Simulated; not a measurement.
# Honeycomb InSb monolayer: how its atoms lie

Honeycomb InSb monolayer; a = 4.647 Å in the plane. The picture shows the structure after relaxing cell and atoms with PBE with D3(BJ) dispersion.

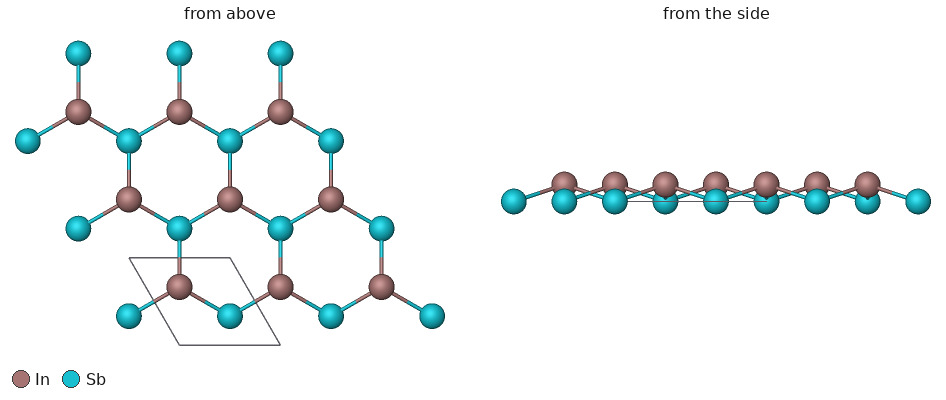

From bottom to top the planes hold Sb, In, and the layer measures 0.77 Å from the lowest to the highest nuclei. Around each In lie three Sb, in a flat triangle, 2.79 Å away.

Run time: 44 s on 2 threads of Arm Neoverse V1, shared host (cell relaxation, PBE-D3(BJ), InSb, 2 atoms, k-mesh 12×12×1, cutoff 420 eV).
